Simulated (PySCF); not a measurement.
C$_{5}$H$_{5}$O (SMILES C=[C]CC=C=O) (doublet)

Input

```
{"job": {"kind": "epr", "basis": "pcH-1"}, "charge": 0, "multiplicity": 2}
C      1.725286     0.296955     0.980829
C      1.064203    -0.614209     0.349466
C     -0.086573    -0.927131    -0.465319
C     -0.873513     0.353162    -0.790795
C     -1.980860     0.636919    -0.190682
O     -3.001716     0.815779     0.349514
H      2.637899     0.071244     1.513904
H      1.426907     1.344833     1.037827
H      0.229801    -1.386151    -1.406066
H     -0.736016    -1.631246     0.059574
H     -0.399993     1.042517    -1.464214
```

Command:

```sh
OMP_NUM_THREADS=1 python probes_run.py task.json out
```

Geometry: GFN2-xTB.

Level of theory: PySCF 2.14.0, density-fitted response routines, UKS B3LYP, pcH-1 on C H O, non-relativistic, mean-field spin-orbit, GIAO.

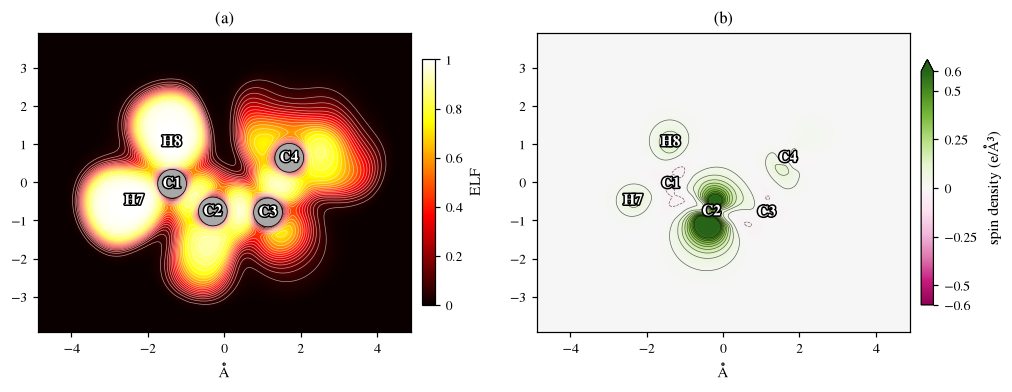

Figure 1. (a) electron localisation function; (b) spin density (α minus β) on the plane of atoms C2, C1 and H8. Grey discs cover the atomic cores in the ELF map.

Read the bonding off the picture.

Answer.
- Atoms in the plane: C and H.
- C–C (1.29 Å): the ELF peaks at about 0.90 between the atoms: a multiple bond.
- C–H (1.08 Å): the ELF climbs to about 1 towards the hydrogen, as it does in any bond to H (a covalent bond by its length).
- C–C (1.44 Å): the ELF peaks at about 0.95 between the atoms; a covalent bond.
- The unpaired spin (1 electron) lies mostly on C2 (about 0.7), in electrons by Hirshfeld's partition.

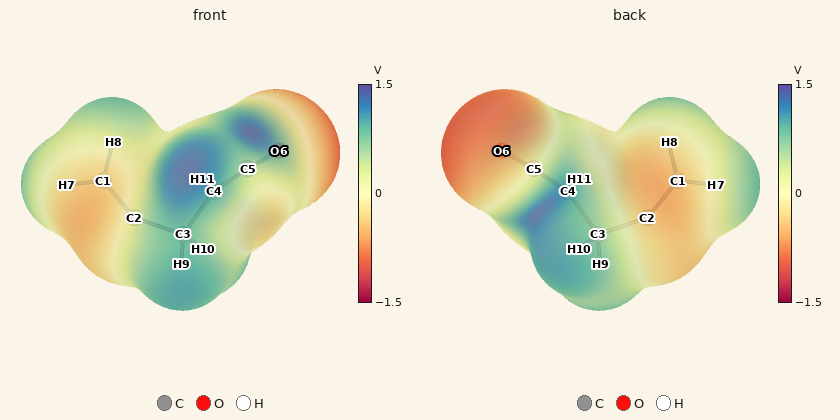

Figure 2. The electrostatic potential painted on the density surface at 0.002 e/bohr³, seen from the front and from behind; red is negative and blue positive.

Describe the electrostatic potential map.

Answer. The most negative region (about −1.0 V) lies over O6, the most positive (about +1.3 V) over C5 and H11.

Time and hardware: the PySCF run behind this (11 atoms in its input) needed 26 s on one thread of AMD EPYC 7B13, with a peak memory of 0.78 GiB. The host was shared with other jobs, which can slow a run.
